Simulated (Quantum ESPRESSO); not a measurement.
# AlN: electron bands

A single layer of AlN with a hexagonal cell, flat, a = 3.127 Å in the plane. The bands below were calculated in Quantum ESPRESSO with the PBE functional (a plane-wave cutoff of 980 eV). Dots are the computed points. Zero is the top of the valence band.

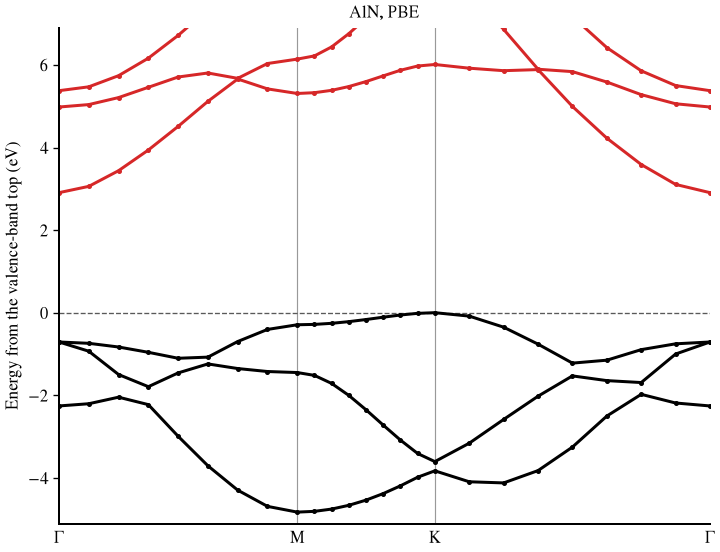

**Where on the path does the valence band peak?** At K.

**Where does the lowest empty state lie?** At Γ.

**Is the gap on this path direct, and how large is it?** Indirect, 2.91 eV; the smallest vertical gap is 3.62 eV.

Gaps from PBE tend to fall short of measured ones, often by a third or more.

Measured cost of this study's runs, whether or not they are used above (Quantum ESPRESSO's pw.x, PBE, AlN, 2 atoms, cutoff 72 Ry), all on 8 MPI ranks of Arm Neoverse V2, shared host:

| run | k-mesh | wall time |
| --- | --- | --- |
| SCF | 12×12×1 | 4.5 s |
| bands at fixed density | – | 2.4 s |

Each time is that of one step. Some steps read the files of earlier runs, which need not all be listed here.

[This study's Quantum ESPRESSO runs used version 7.5.]
